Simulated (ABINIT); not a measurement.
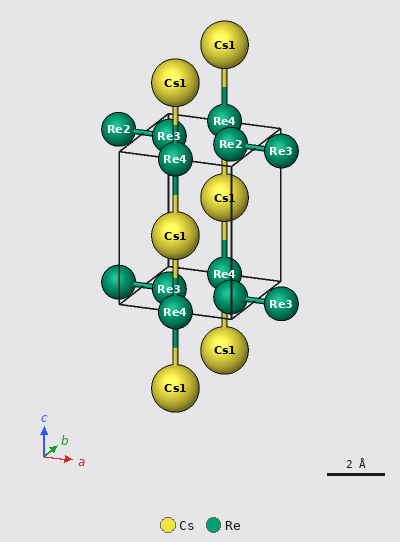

**Figure 1.** The input geometry (ball-and-stick view of the cell of the calculation, seen slightly off an axis; bonded neighbours outside the cell are drawn too; atoms are numbered from 1 in the order of the input). An atom can appear more than once, as a periodic image.

CsRe$_{3}$: positron calculation (part 1 of 2)

System: CsRe$_{3}$ (Pmmm, 4 atoms in the cell).
Method: Kohn-Sham DFT of a periodic cell, PBEsol, JTH PAW PBE v2.0, no spin polarisation (ABINIT 10.8.3).

The structure was built on a prototype by a generator; it need not be a known phase.

Input file:
```
# Datasets
ndtset 2

# Pseudopotentials
pp_dirpath "./"
pseudos "Cs.GGA_PBE-JTH.xml, Re.GGA_PBE-JTH.xml"

# Structure
structure "poscar:POSCAR"
natom 4
chkprim 0
chksymtnons 0
tolsym 1.0e-6

# Plane-wave basis
ecut 19.0
pawecutdg 38.0
pawovlp 30

# Exchange and correlation
ixc -116133

# SCF cycle
nstep 80

# Output
iomode 3
prteig 0
prtebands 0
prtwf 0

# Dataset 1: electrons
kptopt1 1
ngkpt1 4 4 4
nshiftk1 1
shiftk1 0.0 0.0 0.0
nband1 33
occopt1 7
tsmear1 0.00499791
tolvrs1 1.0e-10
prtden1 1

# Dataset 2: positron in the electrons' density
positron2 1
ixcpositron2 11
getden2 1
kptopt2 0
nkpt2 1
kpt2 0.0 0.0 0.0
nband2 1
occopt2 2
occ2 1.0
posocc2 1.0
toldfe2 1.0e-7
nline2 10
nnsclo2 2
optforces2 0
optstress2 0
prtden2 0
```

File POSCAR:
```
CsRe3
1.0
    4.2643526200      0.0000000000      0.0000000000
    0.0000000000      4.5008950500      0.0000000000
    0.0000000000      0.0000000000      5.6709167000
Cs Re
1 3
Direct
    0.5000000000      0.0000000000      0.5000000000  Cs
    0.7735900800      0.5000000000      0.0000000000  Re
    0.2264099200      0.5000000000      0.0000000000  Re
    0.5000000000      0.0000000000      0.0000000000  Re
```

Hardware: 1 thread of Arm Neoverse V1, 24 GiB of memory available, shared host.

Launch command:
```bash
abinit run.abi > log 2>&1
```

What the program printed:
```
.Version 10.8.3 of ABINIT
 DATASET    1 : space group Pm m m (# 47); Bravais oP (primitive ortho.)
================================================================================
 Values of the parameters that define the memory need for DATASET  1.
     intxc =       0    ionmov =       0      iscf =      17    lmnmax =      18
     lnmax =       6     mgfft =      45  mpssoang =       3    mqgrid =    3001
     natom =       4  nloc_mem =       2    nspden =       1   nspinor =       1
    nsppol =       1      nsym =       8    n1xccc =       1    ntypat =       2
    occopt =       7   xclevel =       2
       mpw =        2919          nfft =       51840          nkpt =          27
 PAW method is used; the additional fine FFT grid is defined by:
   mgfftf=        60    nfftf =    138240
================================================================================
================================================================================

 DATASET    2 : space group Pm m m (# 47); Bravais oP (primitive ortho.)
================================================================================
 Values of the parameters that define the memory need for DATASET  2.
     intxc =       0    ionmov =       0      iscf =      17    lmnmax =      18
     lnmax =       6     mgfft =      45  mpssoang =       3    mqgrid =    3001
     natom =       4  nloc_mem =       2    nspden =       1   nspinor =       1
    nsppol =       1      nsym =       8    n1xccc =       1    ntypat =       2
    occopt =       2   xclevel =       2
       mpw =        1466          nfft =       51840          nkpt =           1
 PAW method is used; the additional fine FFT grid is defined by:
   mgfftf=        60    nfftf =    138240
================================================================================
================================================================================

--------------------------------------------------------------------------------
------------- Echo of variables that govern the present computation ------------
--------------------------------------------------------------------------------
 -outvars: echo values of preprocessed input variables --------
            acell      1.0000000000E+00  1.0000000000E+00  1.0000000000E+00 Bohr
              amu      1.32905430E+02  1.86207000E+02
          chkprim           0
      chksymtnons           0
             ecut      1.90000000E+01 Hartree
           getden1          0
           getden2          1
              ixc     -116133
      ixcpositron1          1
      ixcpositron2         11
           jdtset        1    2
           kptopt1          1
           kptopt2          0
         kptrlatt        4    0    0      0    4    0      0    0    4
          kptrlen1     3.22338342E+01
          kptrlen2     3.00000000E+01
            natom           4
            nband1         33
            nband2          1
           ndtset           2
            ngfft          32      36      45
          ngfftdg          48      48      60
             nkpt1         27
             nkpt2          1
            nline1          4
            nline2         10
           nnsclo1          0
           nnsclo2          2
            nstep          80
             nsym           8
           ntypat           2
           occopt1          7
           occopt2          2
        optforces1          2
        optforces2          0
        optstress1          1
        optstress2          0
        pawecutdg      3.80000000E+01 Hartree
          pawovlp      3.0000000000E+01
         positron1          0
         positron2          1
           prtden1          1
           prtden2          0
        prtebands           0
           prteig           0
            prtwf           0
            rprim      8.0584585561E+00  0.0000000000E+00  0.0000000000E+00
                       0.0000000000E+00  8.5054589660E+00  0.0000000000E+00
                       0.0000000000E+00  0.0000000000E+00  1.0716479446E+01
           shiftk1     0.00000000E+00  0.00000000E+00  0.00000000E+00
           shiftk2     5.00000000E-01  5.00000000E-01  5.00000000E-01
          spgroup          47
           toldfe1     0.00000000E+00 Hartree
           toldfe2     1.00000000E-07 Hartree
           tolsym      1.00000000E-06
           tolvrs1     1.00000000E-10
           tolvrs2     0.00000000E+00
           tsmear1     4.99791000E-03 Hartree
           tsmear2     1.00000000E-02 Hartree
            typat      1  2  2  2
           useylm           1
           xangst      2.1321763100E+00  0.0000000000E+00  2.8354583500E+00
                       3.2988608845E+00  2.2504475250E+00  0.0000000000E+00
                       9.6549173555E-01  2.2504475250E+00  0.0000000000E+00
                       2.1321763100E+00  0.0000000000E+00  0.0000000000E+00
            xcart      4.0292292780E+00  0.0000000000E+00  5.3582397229E+00
                       6.2339435991E+00  4.2527294830E+00  0.0000000000E+00
                       1.8245149570E+00  4.2527294830E+00  0.0000000000E+00
                       4.0292292780E+00  0.0000000000E+00  0.0000000000E+00
             xred      5.0000000000E-01  0.0000000000E+00  5.0000000000E-01
                       7.7359008000E-01  5.0000000000E-01  0.0000000000E+00
                       2.2640992000E-01  5.0000000000E-01  0.0000000000E+00
                       5.0000000000E-01  0.0000000000E+00  0.0000000000E+00
            znucl       55.00000   75.00000

================================================================================

 chkinp: Checking input parameters for consistency, jdtset=   1.

 chkinp: Checking input parameters for consistency, jdtset=   2.

================================================================================
== DATASET  1 ==================================================================

--- !DatasetInfo
iteration_state: {dtset: 1, }
dimensions: {natom: 4, nkpt: 27, mband: 33, nsppol: 1, nspinor: 1, nspden: 1, mpw: 2919, }
cutoff_energies: {ecut:  19.0, pawecutdg:  38.0, }
electrons: {nelect:   5.40000000E+01, charge:   0.00000000E+00, occopt:   7.00000000E+00, tsmear:   4.99791000E-03, }
meta: {optdriver: 0, ionmov: 0, optcell: 0, iscf: 17, paral_kgb: 0, }
...

 Real(R)+Recip(G) space primitive vectors, cartesian coordinates (Bohr,Bohr^-1):
 R(1)=  8.0584586  0.0000000  0.0000000  G(1)=  0.1240932  0.0000000  0.0000000
 R(2)=  0.0000000  8.5054590  0.0000000  G(2)=  0.0000000  0.1175716  0.0000000
 R(3)=  0.0000000  0.0000000 10.7164794  G(3)=  0.0000000  0.0000000  0.0933142
 Unit cell volume ucvol=  7.3451702E+02 bohr^3
 Angles (23,13,12)=  9.00000000E+01  9.00000000E+01  9.00000000E+01 degrees

 Coarse grid specifications (used for wave-functions):

 getcut: wavevector=  0.0000  0.0000  0.0000  ngfft=  32  36  45
         ecut(hartree)=     19.000   => boxcut(ratio)=   2.02375

 Fine grid specifications (used for densities):

 getcut: wavevector=  0.0000  0.0000  0.0000  ngfft=  48  48  60
         ecut(hartree)=     38.000   => boxcut(ratio)=   2.01763

--- Pseudopotential description ------------------------------------------------
- pspini: atom type   1  psp file is ./Cs.GGA_PBE-JTH.xml
 Pseudopotential format is: paw10
 basis_size (lnmax)=  6 (lmn_size= 18), orbitals=   0   0   1   1   2   2
 Spheres core radius: rc_sph= 2.20660278
 Shapefunction is SIN type: shapef(r)=[sin(pi*r/rshp)/(pi*r/rshp)]**2
 Radius for shape functions =  2.00394208
 Compensation charge density is not taken into account in XC energy/potential

- pspini: atom type   2  psp file is ./Re.GGA_PBE-JTH.xml
 Pseudopotential format is: paw10
 basis_size (lnmax)=  6 (lmn_size= 18), orbitals=   0   0   1   1   2   2
 Spheres core radius: rc_sph= 2.21457510
 Shapefunction is BESSEL type: shapef(r,l)=aa(1,l)*jl(q(1,l)*r)+aa(2,l)*jl(q(2,l)*r)
 Radius for shape functions =  2.01218764
 Compensation charge density is not taken into account in XC energy/potential

   1.06670144E+04                                ecore*ucvol(ha*bohr**3)
--------------------------------------------------------------------------------

================================================================================

--- !BeginCycle
iteration_state: {dtset: 1, }
solver: {iscf: 17, nstep: 80, nline: 4, wfoptalg: 10, }
tolerances: {tolvrs: 1.00E-10, }
...

     iter   Etot(hartree)      deltaE(h)  residm     nres2
 ETOT  1  -260.19895024784    -2.602E+02 1.896E+00 7.747E+00
 ETOT  2  -260.92656446448    -7.276E-01 1.717E-02 1.602E+00
 ETOT  3  -260.91829370039     8.271E-03 1.187E-02 4.318E-01
 ETOT  4  -260.91752682641     7.669E-04 1.573E-03 7.533E-01
 ETOT  5  -260.91604584705     1.481E-03 6.128E-04 3.208E-01
 ETOT  6  -260.91521260954     8.332E-04 6.860E-04 2.089E-02
 ETOT  7  -260.91519367741     1.893E-05 5.206E-04 3.072E-03
 ETOT  8  -260.91520587733    -1.220E-05 5.812E-04 8.392E-04
 ETOT  9  -260.91521218358    -6.306E-06 3.190E-04 3.376E-05
 ETOT 10  -260.91521353618    -1.353E-06 5.396E-04 2.020E-06
 ETOT 11  -260.91521359209    -5.592E-08 1.919E-04 7.046E-07
 ETOT 12  -260.91521361114    -1.905E-08 3.029E-04 7.656E-08
 ETOT 13  -260.91521361401    -2.868E-09 8.849E-05 2.021E-08
 ETOT 14  -260.91521361424    -2.357E-10 1.268E-04 2.729E-09
 ETOT 15  -260.91521361424     8.527E-13 3.393E-05 1.934E-10
 ETOT 16  -260.91521361424    -5.684E-14 4.710E-05 7.492E-12

 At SCF step   16       nres2   =  7.49E-12 < tolvrs=  1.00E-10 =>converged.

 Cartesian components of stress tensor (hartree/bohr^3)
  sigma(1 1)= -1.94111131E-03  sigma(3 2)=  0.00000000E+00
  sigma(2 2)= -3.20783590E-05  sigma(3 1)=  0.00000000E+00
  sigma(3 3)= -3.36522747E-04  sigma(2 1)=  0.00000000E+00

--- !ResultsGS
iteration_state: {dtset: 1, }
comment   : Summary of ground state results
lattice_vectors:
- [  8.0584586,   0.0000000,   0.0000000, ]
- [  0.0000000,   8.5054590,   0.0000000, ]
- [  0.0000000,   0.0000000,  10.7164794, ]
lattice_lengths: [   8.05846,    8.50546,   10.71648, ]
lattice_angles: [ 90.000,  90.000,  90.000, ] # degrees, (23, 13, 12)
lattice_volume:   7.3451702E+02
convergence: {deltae: -5.684E-14, res2:  7.492E-12, residm:  4.710E-05, diffor: null, }
etotal    :  -2.60915214E+02
entropy   :   0.00000000E+00
fermie    :   1.54254224E-01
cartesian_stress_tensor: # hartree/bohr^3
- [ -1.94111131E-03,   0.00000000E+00,   0.00000000E+00, ]
- [  0.00000000E+00,  -3.20783590E-05,   0.00000000E+00, ]
- [  0.00000000E+00,   0.00000000E+00,  -3.36522747E-04, ]
pressure_GPa:   2.2651E+01
xred      :
- [  5.0000E-01,   0.0000E+00,   5.0000E-01, Cs]
- [  7.7359E-01,   5.0000E-01,   0.0000E+00, Re]
- [  2.2641E-01,   5.0000E-01,   0.0000E+00, Re]
- [  5.0000E-01,   0.0000E+00,   0.0000E+00, Re]
cartesian_forces: # hartree/bohr
- [ -0.00000000E+00,  -0.00000000E+00,  -0.00000000E+00, ]
- [ -2.53698681E-01,  -0.00000000E+00,  -0.00000000E+00, ]
- [  2.53698681E-01,  -0.00000000E+00,  -0.00000000E+00, ]
- [ -0.00000000E+00,  -0.00000000E+00,  -0.00000000E+00, ]
force_length_stats: {min:   0.00000000E+00, max:   2.53698681E-01, mean:   1.26849341E-01, }
...

 Integrated electronic density in atomic spheres:
 ------------------------------------------------
 Atom  Sphere_radius  Integrated_density
    1        2.20660          5.36282708
    2        2.21458         12.66008195
    3        2.21458         12.66008195
    4        2.21458         12.21799786

================================================================================

 ----iterations are completed or convergence reached----

 Mean square residual over all n,k,spin=   87.510E-09; max=  47.096E-06
 reduced coordinates (array xred) for    4 atoms
       0.500000000000      0.000000000000      0.500000000000
       0.773590080000      0.500000000000      0.000000000000
       0.226409920000      0.500000000000      0.000000000000
       0.500000000000      0.000000000000      0.000000000000
 rms dE/dt=  8.3463E-01; max dE/dt=  2.0444E+00; dE/dt below (all hartree)
    1       0.000000000000      0.000000000000      0.000000000000
    2       2.044420309660      0.000000000000      0.000000000000
    3      -2.044420309660      0.000000000000      0.000000000000
    4       0.000000000000      0.000000000000      0.000000000000
```

Run time: the ABINIT run behind this (4 atoms in its input) needed 2.1 min (wall time) on one thread of Arm Neoverse V1. The machine was shared, so the time is rough.
